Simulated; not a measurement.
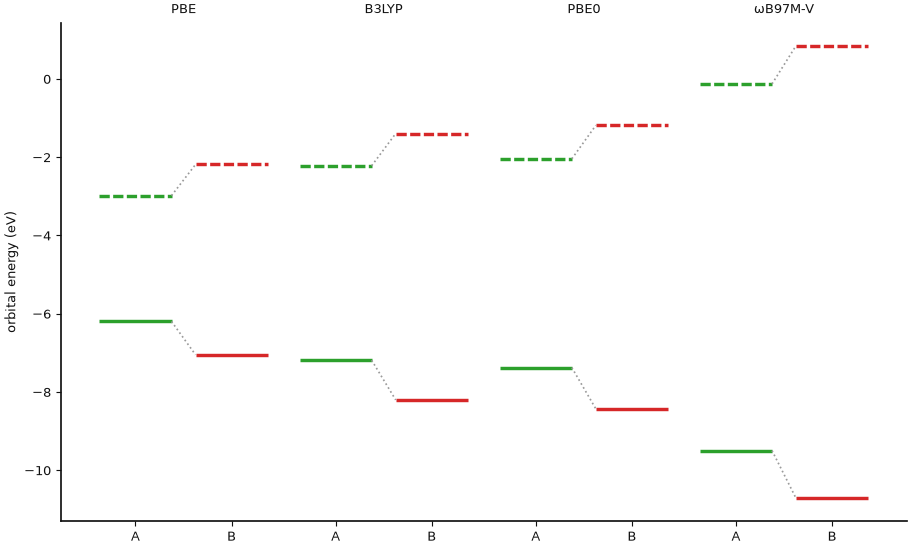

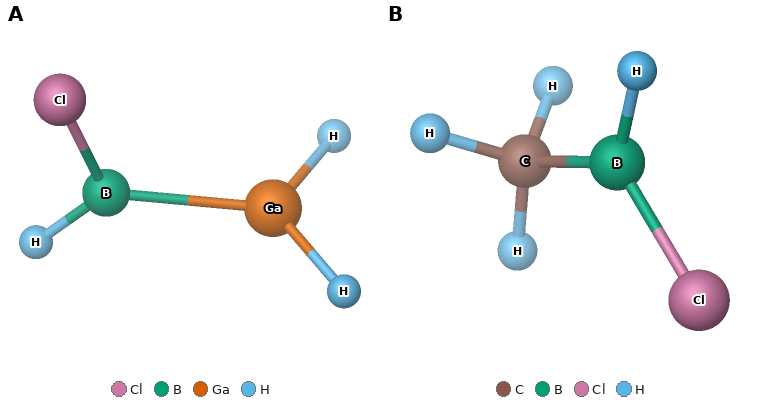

One change: A, GaBH₃Cl (SMILES Cl[BH][GaH2]), becomes B, CH₄BCl (SMILES CBCl). GaH₂ on B is replaced by CH₃. HOMO (solid) and LUMO (dashed) computed in def2-TZVPP at PBE0-D4/def2-TZVP geometries, both minima by their frequencies, gas phase. Empty levels above zero depend strongly on the basis.

> What does the change do to HOMO and LUMO?

PBE: the HOMO falls by 0.85 eV, the LUMO rises by 0.80 eV, and the separation goes from 3.22 to 4.86 eV. B3LYP: the HOMO falls by 1.01 eV, the LUMO rises by 0.82 eV, and the separation goes from 4.97 to 6.81 eV. PBE0: the HOMO falls by 1.06 eV, the LUMO rises by 0.86 eV, and the separation goes from 5.34 to 7.25 eV. ωB97M-V: the HOMO falls by 1.22 eV, the LUMO rises by 0.98 eV, and the separation goes from 9.37 to 11.57 eV.

> Do the functionals agree on the effect?

They agree on the direction for both levels; the HOMO shift lies between −1.22 and −0.85 eV and the LUMO shift between 0.80 and 0.98 eV, while the separations themselves differ by up to 6.7 eV between functionals.
